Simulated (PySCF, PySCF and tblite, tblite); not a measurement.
# C₆H₈F₂O: conformers and averaged spectra

Aim: find the conformers of C₆H₈F₂O (`FC(F)[C@@]12CCO[C@@H]1C2`), weigh them, and average their properties.

Programs: PySCF 2.14.0 with density-fitted response routines of our own, and tblite 0.8.0. All values are computed, except where a source is named. Atoms count from 0 throughout.

### 1 The starting structure

17 atoms, charge 0, multiplicity 1; geometry from: MMFF94s geometry.

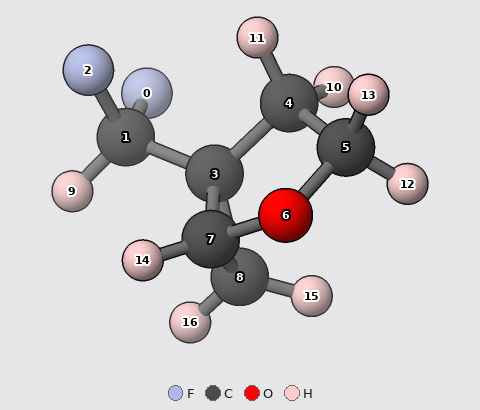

The starting geometry (fluorine light blue, carbon dark grey, oxygen red, hydrogen pink), atoms numbered.

### 2 GFN2-xTB relaxation, conformer 1

What the job is given:

```
{"job": {"xc": "GFN2-xTB", "basis": "xTB", "kind": "relax"}, "charge": 0, "multiplicity": 1}
F     -0.719200     2.597600    -0.360700
C     -1.012800     1.563300     0.454600
F     -0.493200     1.873700     1.686200
C     -0.334600     0.340700    -0.063200
C      1.161200     0.376000    -0.155300
C      1.608100    -1.080000    -0.046900
O      0.552100    -1.782900     0.621400
C     -0.661700    -1.006500     0.516700
C     -1.127100    -0.668200    -0.873600
H     -2.098200     1.459200     0.554700
H      1.502700     0.829800    -1.099000
H      1.582600     0.951400     0.669000
H      1.748800    -1.532700    -1.020500
H      2.544800    -1.179600     0.523800
H     -1.407100    -1.084700     1.305200
H     -0.660800    -1.152700    -1.705800
H     -2.192400    -0.492400    -1.016600
```

The run is started by

```sh
> OMP_NUM_THREADS=1 python ens_run.py task.json out
```

This one command runs the whole study; its stages follow in the order run.

The log of the run:

```text
step      E/eV     max force
  0    -828.23288    1.383
  1    -828.30654    0.742
  2    -828.33709    0.570
  3    -828.36339    0.536
  4    -828.38456    0.416
  5    -828.39626    0.249
  6    -828.40409    0.184
  7    -828.40872    0.165
  8    -828.41175    0.148
  9    -828.41401    0.111
 10    -828.41609    0.124
 11    -828.41830    0.159
 12    -828.42073    0.139
 13    -828.42297    0.104
 14    -828.42471    0.094
 15    -828.42608    0.082
 16    -828.42730    0.087
 17    -828.42831    0.065
 18    -828.42895    0.064
 19    -828.42931    0.047
 20    -828.42957    0.036
 21    -828.42957    0.036
 22    -828.42967    0.027
 23    -828.42980    0.017
 24    -828.42984    0.020
 25    -828.42995    0.019
 26    -828.42999    0.014
 27    -828.43004    0.018
 28    -828.43009    0.018
 29    -828.43013    0.014
 30    -828.43017    0.015
 31    -828.43021    0.017
 32    -828.43026    0.023
 33    -828.43032    0.022
 34    -828.43039    0.023
 35    -828.43047    0.021
 36    -828.43054    0.022
 37    -828.43062    0.022
 38    -828.43068    0.018
 39    -828.43073    0.017
 40    -828.43077    0.018
 41    -828.43083    0.023
 42    -828.43090    0.026
 43    -828.43095    0.026
 44    -828.43100    0.019
 45    -828.43105    0.019
 46    -828.43110    0.019
 47    -828.43116    0.020
 48    -828.43120    0.016
 49    -828.43124    0.015
 50    -828.43128    0.019
 51    -828.43132    0.018
 52    -828.43136    0.015
 53    -828.43139    0.014
 54    -828.43142    0.016
 55    -828.43145    0.016
 56    -828.43149    0.019
 57    -828.43155    0.020
 58    -828.43159    0.015
 59    -828.43162    0.013
 60    -828.43164    0.013
 61    -828.43166    0.012
 62    -828.43168    0.010
 63    -828.43169    0.009
 64    -828.43169    0.007
 65    -828.43170    0.005
 66    -828.43170    0.004
 67    -828.43170    0.004
 68    -828.43170    0.004
 69    -828.43170    0.004
```

Gain 0.199 eV; displacement 0.10 Å root mean square.

**GFN2-xTB relaxation, conformer 2**

What the job is given:

```
{"job": {"xc": "GFN2-xTB", "basis": "xTB", "kind": "relax"}, "charge": 0, "multiplicity": 1}
F      2.705300    -0.581200     0.026300
C      1.498500    -1.101100     0.394400
F      1.426000    -2.331300    -0.176900
C      0.374300    -0.248000    -0.088900
C     -1.007100    -0.685900     0.330800
C     -1.838600     0.601700     0.324500
O     -0.898200     1.686900     0.499100
C      0.425500     1.234100     0.108300
C      0.571500     0.653900    -1.277600
H      1.498400    -1.230900     1.495300
H     -1.433200    -1.438200    -0.350100
H     -0.991700    -1.108400     1.337200
H     -2.354700     0.750800    -0.617500
H     -2.567100     0.615000     1.131600
H      1.282800     1.701100     0.563100
H     -0.247600     0.784000    -1.972900
H      1.548800     0.709600    -1.736700
```

The log of the run:

```text
step      E/eV     max force
  0    -828.24535    1.470
  1    -828.31330    0.716
  2    -828.33937    0.596
  3    -828.36213    0.475
  4    -828.38217    0.384
  5    -828.39297    0.298
  6    -828.39974    0.198
  7    -828.40325    0.168
  8    -828.40574    0.131
  9    -828.40780    0.129
 10    -828.40982    0.138
 11    -828.41190    0.164
 12    -828.41409    0.133
 13    -828.41606    0.102
 14    -828.41750    0.088
 15    -828.41859    0.083
 16    -828.41966    0.086
 17    -828.42068    0.068
 18    -828.42137    0.065
 19    -828.42171    0.044
 20    -828.42191    0.033
 21    -828.42191    0.033
 22    -828.42200    0.024
 23    -828.42218    0.022
 24    -828.42224    0.026
 25    -828.42239    0.026
 26    -828.42247    0.023
 27    -828.42258    0.029
 28    -828.42271    0.028
 29    -828.42286    0.029
 30    -828.42300    0.029
 31    -828.42314    0.040
 32    -828.42332    0.049
 33    -828.42357    0.046
 34    -828.42389    0.059
 35    -828.42426    0.057
 36    -828.42466    0.044
 37    -828.42502    0.045
 38    -828.42532    0.038
 39    -828.42555    0.037
 40    -828.42577    0.039
 41    -828.42604    0.045
 42    -828.42635    0.047
 43    -828.42661    0.040
 44    -828.42678    0.031
 45    -828.42691    0.031
 46    -828.42704    0.031
 47    -828.42717    0.028
 48    -828.42726    0.030
 49    -828.42734    0.022
 50    -828.42742    0.020
 51    -828.42751    0.019
 52    -828.42758    0.019
 53    -828.42764    0.020
 54    -828.42769    0.020
 55    -828.42775    0.020
 56    -828.42782    0.020
 57    -828.42789    0.024
 58    -828.42798    0.027
 59    -828.42806    0.025
 60    -828.42814    0.019
 61    -828.42820    0.017
 62    -828.42823    0.016
 63    -828.42826    0.014
 64    -828.42828    0.011
 65    -828.42829    0.009
 66    -828.42830    0.008
 67    -828.42831    0.009
 68    -828.42832    0.010
 69    -828.42834    0.010
 70    -828.42835    0.013
 71    -828.42837    0.014
 72    -828.42838    0.014
 73    -828.42841    0.013
 74    -828.42844    0.015
 75    -828.42846    0.013
 76    -828.42848    0.009
 77    -828.42849    0.008
 78    -828.42850    0.011
 79    -828.42851    0.007
 80    -828.42852    0.005
 81    -828.42852    0.005
 82    -828.42852    0.004
 83    -828.42852    0.005
 84    -828.42853    0.003
```

Gain 0.183 eV; displacement 0.14 Å root mean square.

### 3 GFN2-xTB relaxation, conformer 3

What the job is given:

```
{"job": {"xc": "GFN2-xTB", "basis": "xTB", "kind": "relax"}, "charge": 0, "multiplicity": 1}
F     -1.346400     0.965300     1.954300
C     -1.564900     0.930400     0.604500
F     -2.706000     0.234700     0.425000
C     -0.416100     0.235300    -0.055100
C      0.948100     0.808200     0.189400
C      1.910800    -0.366800     0.024500
O      1.149700    -1.558400     0.255300
C     -0.251000    -1.250300     0.087700
C     -0.665400    -0.678500    -1.240000
H     -1.695200     1.944400     0.246000
H      1.182200     1.618700    -0.515900
H      1.022900     1.204700     1.202200
H      2.318200    -0.414000    -0.978100
H      2.749200    -0.315000     0.735700
H     -0.988600    -1.812400     0.655000
H      0.038400    -0.690900    -2.045500
H     -1.692800    -0.843500    -1.554900
```

The log of the run:

```text
step      E/eV     max force
  0    -828.22988    1.313
  1    -828.29600    0.708
  2    -828.32426    0.557
  3    -828.34901    0.526
  4    -828.37000    0.435
  5    -828.38140    0.236
  6    -828.38830    0.171
  7    -828.39261    0.160
  8    -828.39566    0.157
  9    -828.39825    0.127
 10    -828.40087    0.145
 11    -828.40357    0.176
 12    -828.40624    0.144
 13    -828.40849    0.099
 14    -828.41022    0.085
 15    -828.41164    0.096
 16    -828.41290    0.091
 17    -828.41388    0.063
 18    -828.41445    0.062
 19    -828.41474    0.045
 20    -828.41493    0.034
 21    -828.41493    0.034
 22    -828.41500    0.026
 23    -828.41509    0.017
 24    -828.41512    0.016
 25    -828.41517    0.013
 26    -828.41519    0.008
 27    -828.41520    0.011
 28    -828.41522    0.008
 29    -828.41523    0.006
 30    -828.41523    0.005
 31    -828.41524    0.006
 32    -828.41524    0.005
 33    -828.41525    0.005
 34    -828.41525    0.006
 35    -828.41525    0.005
 36    -828.41526    0.005
 37    -828.41526    0.004
 38    -828.41526    0.003
```

Hardware: 1 thread of Intel Xeon at 2.70GHz, shared host.

Gain 0.185 eV; displacement 0.08 Å root mean square.

### 4 Shieldings, conformer 1: PBE0/pcSseg-1 in water

What the job is given:

```
{"job": {"xc": "PBE0", "basis": "pcSseg-1", "solvent": "water", "kind": "nmr", "pop": true}, "charge": 0, "multiplicity": 1}
F     -0.865926     2.613269    -0.390626
C     -1.015991     1.584298     0.486172
F     -0.477644     2.019565     1.653915
C     -0.330718     0.346987    -0.007865
C      1.177597     0.375544    -0.178320
C      1.567673    -1.107783    -0.026618
O      0.523010    -1.760266     0.682462
C     -0.645253    -1.032861     0.504759
C     -1.071559    -0.638089    -0.881124
H     -2.096092     1.442179     0.648208
H      1.487016     0.774638    -1.143400
H      1.616901     0.984512     0.613258
H      1.693253    -1.577720    -1.010040
H      2.486468    -1.250553     0.544416
H     -1.374490    -1.245346     1.272205
H     -0.556678    -1.050073    -1.733866
H     -2.124564    -0.466271    -1.043445
```

The log of the run:

```text
coarse grid: 14736 points
cycle   1  E = -507.5511822886  dE =  1.548e+00  |g| = 8.063e-01  |ddm| = 3.757e+00
cycle   2  E = -507.4601685768  dE =  9.101e-02  |g| = 1.124e+00  |ddm| = 1.257e+00
cycle   3  E = -507.6609950767  dE = -2.008e-01  |g| = 7.695e-02  |ddm| = 8.080e-01
cycle   4  E = -507.6618966038  dE = -9.015e-04  |g| = 4.020e-02  |ddm| = 9.269e-02
cycle   5  E = -507.6622569025  dE = -3.603e-04  |g| = 7.210e-03  |ddm| = 4.101e-02
cycle   6  E = -507.6622653575  dE = -8.455e-06  |g| = 2.680e-03  |ddm| = 7.236e-03
final grid: 144640 points
cycle   7  E = -507.7399852408  dE = -5.220e-05  |g| = 1.386e-02  |ddm| = 4.066e-02
cycle   8  E = -507.7399451124  dE =  4.013e-05  |g| = 2.062e-02  |ddm| = 2.406e-02
cycle   9  E = -507.7400209684  dE = -7.586e-05  |g| = 1.140e-03  |ddm| = 1.451e-02
cycle  10  E = -507.7400212351  dE = -2.667e-07  |g| = 2.367e-04  |ddm| = 1.147e-03
cycle  11  E = -507.7400212463  dE = -1.125e-08  |g| = 7.721e-05  |ddm| = 3.046e-04
cycle  12  E = -507.7400212475  dE = -1.197e-09  |g| = 1.908e-05  |ddm| = 1.000e-04
cycle  13  E = -507.7400212476  dE = -6.992e-11  |g| = 4.981e-06  |ddm| = 1.857e-05
converged SCF energy = -507.7400212476

GIAO shielding tensors (ppm)
atom      isotropic    diamagn.    paramagn.     s11        s22        s33       span
  0 F      311.146     472.922    -161.776    200.470    345.493    387.474    187.005
  1 C       61.372     234.965    -173.593     38.286     71.400     74.430     36.144
  2 F      314.724     473.803    -159.079    196.052    345.418    402.702    206.650
  3 C      153.723     256.492    -102.770    110.800    142.064    208.304     97.505
  4 C      158.671     244.684     -86.013    133.086    168.772    174.156     41.070
  5 C      117.059     245.821    -128.762     67.999    109.784    173.395    105.396
  6 O      297.524     397.379     -99.854    202.589    335.848    354.137    151.548
  7 C      122.318     249.439    -127.121     70.815    103.944    192.195    121.380
  8 C      173.246     253.393     -80.147    152.720    174.222    192.797     40.077
  9 H       25.674      27.836      -2.161     22.835     24.190     29.999      7.163
 10 H       29.636      29.371       0.264     25.401     26.727     36.779     11.378
 11 H       29.125      30.135      -1.011     23.514     28.153     35.707     12.193
 12 H       27.773      29.305      -1.532     23.220     25.595     34.503     11.283
 13 H       27.299      28.082      -0.783     22.155     25.765     33.977     11.823
 14 H       27.652      31.583      -3.930     22.185     26.121     34.650     12.464
 15 H       30.411      31.222      -0.811     24.134     29.532     37.567     13.433
 16 H       30.874      31.478      -0.604     25.391     26.566     40.665     15.274
```

Run time: 55 s. Hardware: 1 thread of Intel Xeon at 2.70GHz, shared host; peak memory 0.97 GiB.

This run: HOMO -7.00 eV, LUMO 1.83 eV; dipole 1.90 D.

The fields below are evaluated on a grid from the run's orbitals.

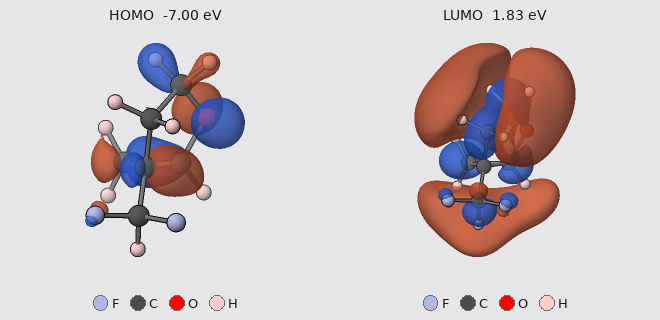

PBE0/pcSseg-1 orbitals near the gap, drawn at the value that encloses 70 % of each; the two colours are the two signs.

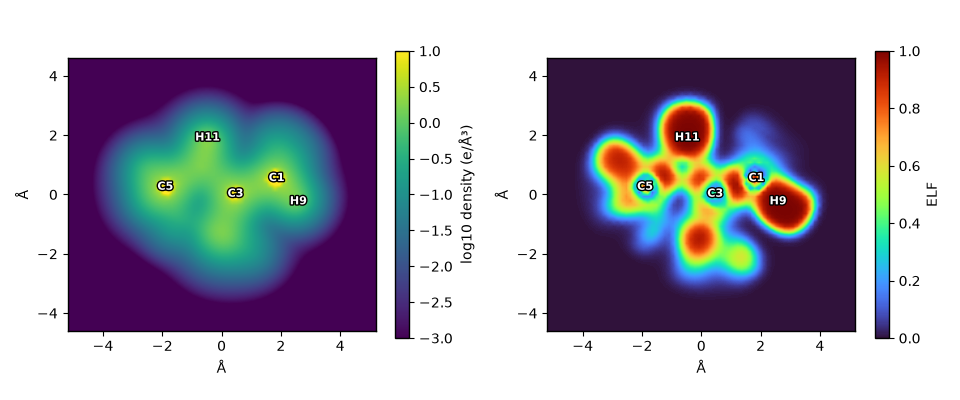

Density (left) and ELF (right) in a plane through or near 5 of the atoms.

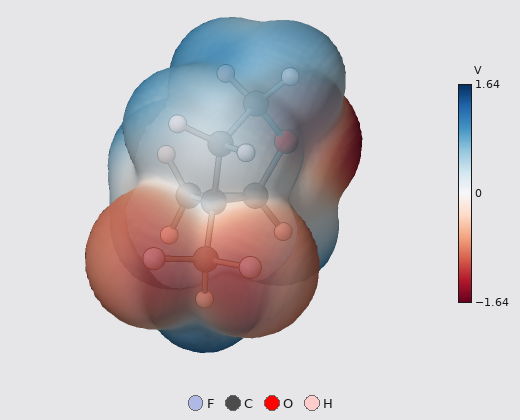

The potential that a unit positive charge feels on the 0.002 e/bohr³ surface, from -1.51 V near O6 to 1.64 V near H9.

### 5 Shieldings, conformer 2: PBE0/pcSseg-1 in water

What the job is given:

```
{"job": {"xc": "PBE0", "basis": "pcSseg-1", "solvent": "water", "kind": "nmr", "pop": false}, "charge": 0, "multiplicity": 1}
F      2.714768    -0.481715     0.277730
C      1.528856    -1.124856     0.406066
F      1.627802    -2.243100    -0.364181
C      0.385308    -0.260394    -0.037621
C     -1.022580    -0.683867     0.334424
C     -1.789580     0.655071     0.334407
O     -0.841974     1.692714     0.528508
C      0.393227     1.240808     0.077667
C      0.505835     0.597666    -1.274905
H      1.439458    -1.459563     1.452890
H     -1.455425    -1.390220    -0.372440
H     -1.020654    -1.138270     1.327063
H     -2.308743     0.800706    -0.620973
H     -2.522091     0.726900     1.140068
H      1.211888     1.810808     0.490330
H     -0.326724     0.633420    -1.958546
H      1.473632     0.635920    -1.750395
```

The log of the run:

```text
coarse grid: 14736 points
cycle   1  E = -507.5498872429  dE =  1.548e+00  |g| = 8.049e-01  |ddm| = 3.754e+00
cycle   2  E = -507.4588039804  dE =  9.108e-02  |g| = 1.122e+00  |ddm| = 1.241e+00
cycle   3  E = -507.6593924232  dE = -2.006e-01  |g| = 7.686e-02  |ddm| = 8.006e-01
cycle   4  E = -507.6602900011  dE = -8.976e-04  |g| = 4.022e-02  |ddm| = 9.268e-02
cycle   5  E = -507.6606512928  dE = -3.613e-04  |g| = 7.149e-03  |ddm| = 4.106e-02
cycle   6  E = -507.6606595516  dE = -8.259e-06  |g| = 2.692e-03  |ddm| = 7.179e-03
final grid: 144640 points
cycle   7  E = -507.7397846106  dE = -5.946e-05  |g| = 1.401e-02  |ddm| = 4.205e-02
cycle   8  E = -507.7397440160  dE =  4.059e-05  |g| = 2.080e-02  |ddm| = 2.473e-02
cycle   9  E = -507.7398211396  dE = -7.712e-05  |g| = 1.159e-03  |ddm| = 1.477e-02
cycle  10  E = -507.7398214142  dE = -2.745e-07  |g| = 2.776e-04  |ddm| = 1.196e-03
cycle  11  E = -507.7398214301  dE = -1.590e-08  |g| = 7.707e-05  |ddm| = 3.510e-04
cycle  12  E = -507.7398214312  dE = -1.181e-09  |g| = 1.972e-05  |ddm| = 9.976e-05
cycle  13  E = -507.7398214313  dE = -7.537e-11  |g| = 3.282e-06  |ddm| = 1.997e-05
converged SCF energy = -507.7398214313

GIAO shielding tensors (ppm)
atom      isotropic    diamagn.    paramagn.     s11        s22        s33       span
  0 F      317.003     473.460    -156.457    203.649    343.424    403.937    200.289
  1 C       62.471     236.056    -173.586     40.665     71.042     75.706     35.041
  2 F      312.740     472.668    -159.929    202.261    346.864    389.093    186.831
  3 C      154.757     257.340    -102.583    111.210    144.770    208.291     97.081
  4 C      154.154     244.662     -90.509    129.237    160.385    172.838     43.601
  5 C      116.714     246.257    -129.543     67.474    110.031    172.636    105.162
  6 O      294.849     397.659    -102.809    203.666    330.260    350.622    146.956
  7 C      120.382     249.753    -129.371     68.458    101.592    191.097    122.639
  8 C      176.281     253.170     -76.890    160.809    175.445    192.589     31.780
  9 H       24.949      27.715      -2.766     22.830     23.223     28.795      5.964
 10 H       29.552      29.340       0.212     25.370     26.778     36.508     11.138
 11 H       29.363      30.131      -0.768     24.140     27.247     36.703     12.562
 12 H       27.743      29.449      -1.707     23.311     25.458     34.459     11.147
 13 H       27.285      28.087      -0.802     22.165     25.636     34.056     11.891
 14 H       27.658      31.675      -4.017     21.650     27.135     34.189     12.539
 15 H       30.452      31.321      -0.869     24.014     29.322     38.019     14.006
 16 H       30.664      31.445      -0.781     24.781     27.610     39.602     14.821
```

It took 43 s on 1 thread of Intel Xeon at 2.70GHz, shared host; peak memory 1.1 GiB.

This run: HOMO -7.01 eV, LUMO 1.76 eV; dipole 2.35 D.

### 6 Shieldings, conformer 3: PBE0/pcSseg-1 in water

What the job is given:

```
{"job": {"xc": "PBE0", "basis": "pcSseg-1", "solvent": "water", "kind": "nmr", "pop": false}, "charge": 0, "multiplicity": 1}
F     -1.433154     1.028941     1.977086
C     -1.587524     0.933486     0.629968
F     -2.750149     0.267285     0.431921
C     -0.426192     0.214804     0.001082
C      0.953681     0.823526     0.165798
C      1.883295    -0.398699     0.019535
O      1.123651    -1.558684     0.319486
C     -0.216551    -1.272570     0.088460
C     -0.624993    -0.650774    -1.218896
H     -1.720999     1.959151     0.245374
H      1.178287     1.584482    -0.581043
H      1.037783     1.265139     1.160099
H      2.271268    -0.465962    -1.004933
H      2.729438    -0.374331     0.708354
H     -0.876337    -1.947762     0.611312
H      0.091594    -0.575969    -2.020923
H     -1.640097    -0.820033    -1.542591
```

The log of the run:

```text
coarse grid: 14736 points
cycle   1  E = -507.5504518311  dE =  1.551e+00  |g| = 8.034e-01  |ddm| = 3.759e+00
cycle   2  E = -507.4595596603  dE =  9.089e-02  |g| = 1.120e+00  |ddm| = 1.249e+00
cycle   3  E = -507.6595997281  dE = -2.000e-01  |g| = 7.815e-02  |ddm| = 8.116e-01
cycle   4  E = -507.6605312157  dE = -9.315e-04  |g| = 4.052e-02  |ddm| = 9.198e-02
cycle   5  E = -507.6608981310  dE = -3.669e-04  |g| = 6.995e-03  |ddm| = 4.097e-02
cycle   6  E = -507.6609059969  dE = -7.866e-06  |g| = 2.633e-03  |ddm| = 6.985e-03
final grid: 144640 points
cycle   7  E = -507.7388968438  dE = -5.173e-05  |g| = 1.376e-02  |ddm| = 4.291e-02
cycle   8  E = -507.7388575066  dE =  3.934e-05  |g| = 2.044e-02  |ddm| = 2.378e-02
cycle   9  E = -507.7389319567  dE = -7.445e-05  |g| = 1.120e-03  |ddm| = 1.432e-02
cycle  10  E = -507.7389322143  dE = -2.576e-07  |g| = 2.485e-04  |ddm| = 1.170e-03
cycle  11  E = -507.7389322269  dE = -1.256e-08  |g| = 7.383e-05  |ddm| = 3.009e-04
cycle  12  E = -507.7389322280  dE = -1.121e-09  |g| = 1.871e-05  |ddm| = 9.306e-05
cycle  13  E = -507.7389322281  dE = -7.128e-11  |g| = 4.517e-06  |ddm| = 1.774e-05
converged SCF energy = -507.7389322281

GIAO shielding tensors (ppm)
atom      isotropic    diamagn.    paramagn.     s11        s22        s33       span
  0 F      322.054     473.858    -151.804    225.019    355.589    385.554    160.535
  1 C       64.949     234.724    -169.775     43.939     70.153     80.755     36.816
  2 F      324.192     473.123    -148.932    223.437    347.590    401.549    178.112
  3 C      154.325     257.454    -103.130    115.731    138.559    208.684     92.953
  4 C      155.095     245.006     -89.911    128.665    163.514    173.105     44.439
  5 C      117.694     245.938    -128.244     70.263    109.893    172.927    102.664
  6 O      295.470     397.505    -102.035    204.881    329.318    352.210    147.329
  7 C      123.608     249.454    -125.846     73.058    103.396    194.370    121.311
  8 C      173.827     253.133     -79.306    157.354    171.841    192.286     34.932
  9 H       24.820      27.004      -2.184     22.384     22.907     29.169      6.785
 10 H       29.564      29.379       0.185     25.589     26.308     36.794     11.205
 11 H       29.321      30.219      -0.897     23.936     27.972     36.055     12.119
 12 H       27.793      29.394      -1.601     23.303     25.495     34.580     11.277
 13 H       27.339      28.080      -0.741     22.310     25.634     34.072     11.762
 14 H       27.503      31.559      -4.056     21.932     26.517     34.062     12.130
 15 H       30.435      31.306      -0.871     23.895     29.454     37.955     14.060
 16 H       30.856      31.581      -0.725     24.795     27.843     39.932     15.137
```

Wall time 43 s (1 thread of Intel Xeon at 2.70GHz, shared host); peak memory 1 GiB.

Key values: HOMO -6.95 eV, LUMO 1.79 eV; dipole 3.57 D.

[end of part 1 of 2]
